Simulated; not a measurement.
AlH2F3: several calculations on one system

Part 1: Relaxation

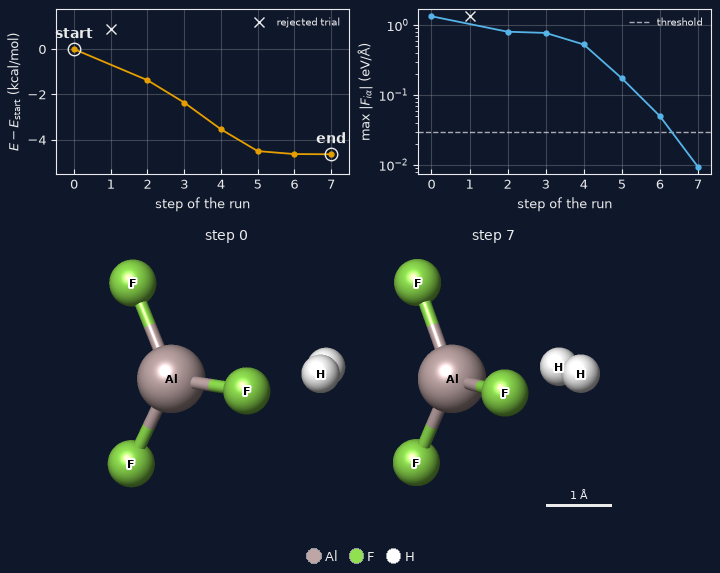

First and last geometry of a relaxation of AlH$_{2}$F$_{3}$, with the history of the run. The picture is a ball-and-stick view, seen at a tilt.

The run was meant to prepare an end point of a later path (reaction) calculation, from a guessed geometry; whether the relaxed structure still is that end point isn't judged here.

The calculation used RKS PBE0-D4/def2-SVP.

Input
```yaml
crystal:
  periodic: [false, false, false]
  atoms:
    - { symbol: Al, position_ang: [-0.00014, 0.228007, 0.018377] }
    - { symbol: F, position_ang: [0.003388, 0.356949, 1.683397] }
    - { symbol: F, position_ang: [1.420661, 0.248735, -0.807934] }
    - { symbol: F, position_ang: [-1.427624, 0.180975, -0.795138] }
    - { symbol: H, position_ang: [0.077778, -2.3485, 0.985193] }
    - { symbol: H, position_ang: [0.061837, -1.749666, 1.387305] }
basis:
  gaussian: { orbitals: def2-SVP }
hamiltonian:
  xc: pbe0
  dispersion: d4
relax:
  f_tol: 0.03
  max_steps: 50
```

Run as
```bash
dft run input.yaml --threads 1 --pin off --max-ram 2048MiB --backend cpu --events-out ev --progress --plain --runs-dir out
```

Read the history and describe the run.

It converged. Over 6 accepted moves (7 points after the start) the energy falls by 4.64 kcal/mol. Largest force component: 1.3 eV/Å at the start, 0.0094 eV/Å at the end. The line search rejected the trial step at point 1 of the run, counted from 0. H5 moves most after the best rigid fit: 0.53 Å. By element the largest moves are H 0.53 Å, F 0.30 Å, Al 0.21 Å. Among the contacts that change: Al1–H5 2.753 → 2.132 Å, Al1–H6 2.406 → 2.106 Å, H5–H6 0.721 → 0.770 Å, Al1–F2 1.670 → 1.652 Å. The run took 5.7 s on 1 thread of AMD EPYC 9R45 96-Core Processor (Zen 5), with other jobs on the host, peak memory 0.14 GiB.

| step | E − E(0), kcal/mol | largest force component, eV/Å | note |
| --- | --- | --- | --- |
| 0 | 0.00 | 1.3461 |  |
| 1 | 0.90 | 1.3440 | rejected |
| 2 | -1.37 | 0.8086 |  |
| 3 | -2.36 | 0.7777 |  |
| 4 | -3.54 | 0.5312 |  |
| 5 | -4.50 | 0.1744 |  |
| 6 | -4.63 | 0.0501 |  |
| 7 | -4.64 | 0.0094 |  |

Part 2: Relaxation

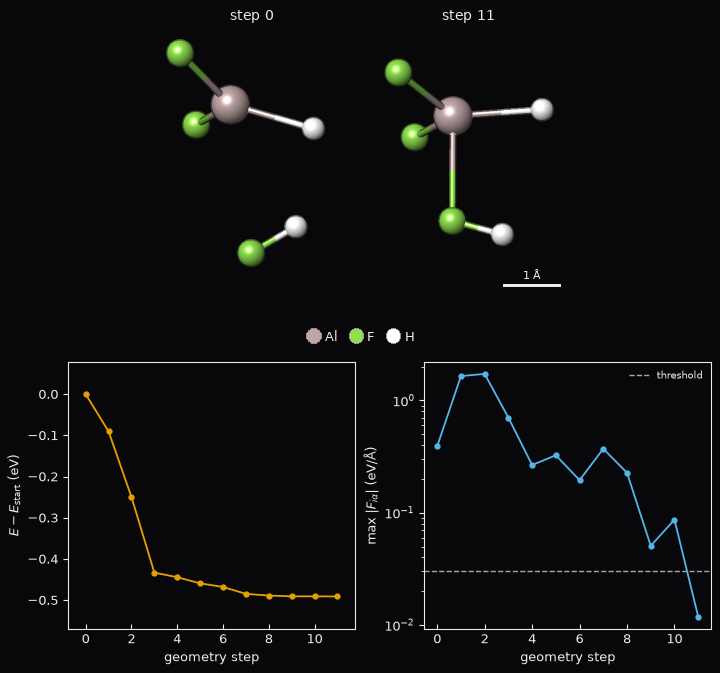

First and last geometry of a relaxation of AlH2F3, with the history of the run. Style: ball-and-stick. Shown from a free direction.

The run was meant to prepare an end point of a later path (reaction) calculation, from a guessed geometry; whether the relaxed structure still is that end point isn't judged here.

Method: RKS PBE0-D4/def2-SVP. (no spin polarisation; force threshold 0.03 eV/Å; at most 50 steps)

What do the curves and the structures tell?

Answer. It converged. The atom that moves furthest after the best rigid fit is an F atom (0.67 Å). Largest moves by element: F 0.67 Å, H 0.44 Å, Al 0.24 Å. Among the contacts that change: Al–F 2.877 → 2.022 Å, Al–H 1.566 → 1.579 Å, Al–F 1.652 → 1.663 Å, F–H 0.927 → 0.935 Å. New bonds form, among them: Al–F (2.88 → 2.02 Å). Among the angles between lasting bonds that change: F–Al–F 119.9° → 117.5°. The energy falls by 0.491 eV in 11 geometry steps. The largest force component goes from 0.39 to 0.012 eV/Å.

Part 3: Path

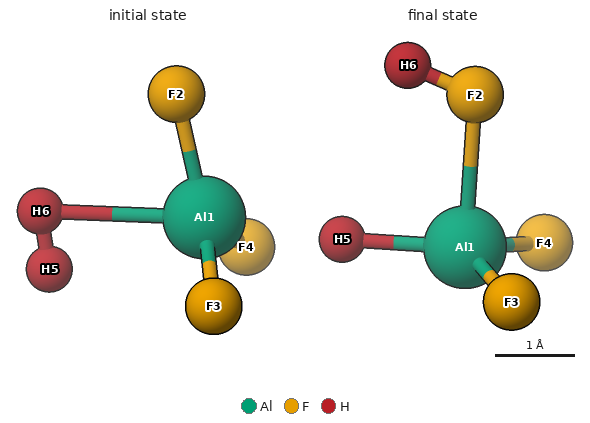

The two relaxed end points of a path for AlH2F3. The picture is a ball-and-stick view, seen at a tilt.

Theory: RKS PBE0-D4/def2-SVP.

Set-up: 7 movable images; climbing image; force threshold 0.05 eV/Å; iteration limit 60.

Start:
```xyz
6

Al    0.0055    0.0827    0.1757
F    -0.0016    0.6299    1.7346
F     1.4248   -0.0025   -0.6578
F    -1.4153   -0.0766   -0.6443
H     0.0647   -2.0099    0.5777
H     0.0576   -1.7070    1.2852
```

End:
```xyz
6

Al    0.0205   -0.5257   -0.2329
F     0.0179   -0.0652    1.7359
F     1.4190    0.2616   -0.6676
F    -1.4230    0.1837   -0.6541
H     0.0643   -2.0758    0.0660
H     0.0372   -0.8620    2.2238
```

What barrier does the band find between them, and by what path?

The highest point, image 5, lies 26.4 kcal/mol above the start and 3.8 kcal/mol above the end; the end is at +22.6 kcal/mol relative to the start. Breaking: H5–H6 (0.77 → 1.21 at the top → 2.48 Å). Forming: Al1–H5 (2.13 → 1.68 at the top → 1.58 Å), F2–H6 (2.38 → 1.08 at the top → 0.93 Å). The band converged in 9 iterations, with a climbing image at the top. At the top, the vibrational analysis gives one imaginary mode (670i cm⁻¹), as a transition state must have.

Energies of the converged images:

```json
{"image": "0", "path (Å)": "0.00", "E (kcal/mol)": "0.0"}
{"image": "1", "path (Å)": "0.24", "E (kcal/mol)": "0.6"}
{"image": "2", "path (Å)": "0.48", "E (kcal/mol)": "3.3"}
{"image": "3", "path (Å)": "0.73", "E (kcal/mol)": "10.4"}
{"image": "4", "path (Å)": "0.97", "E (kcal/mol)": "21.6"}
{"image": "5", "path (Å)": "1.21", "E (kcal/mol)": "26.4"}
{"image": "6", "path (Å)": "1.53", "E (kcal/mol)": "24.5"}
{"image": "7", "path (Å)": "1.86", "E (kcal/mol)": "23.1"}
{"image": "8", "path (Å)": "2.18", "E (kcal/mol)": "22.6"}
```

The geometry at the top of the path:

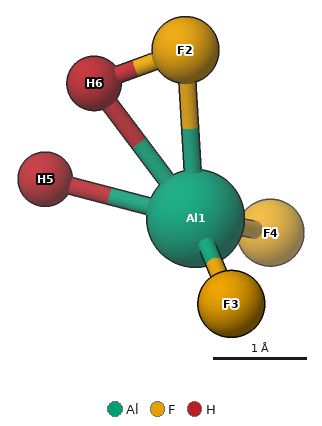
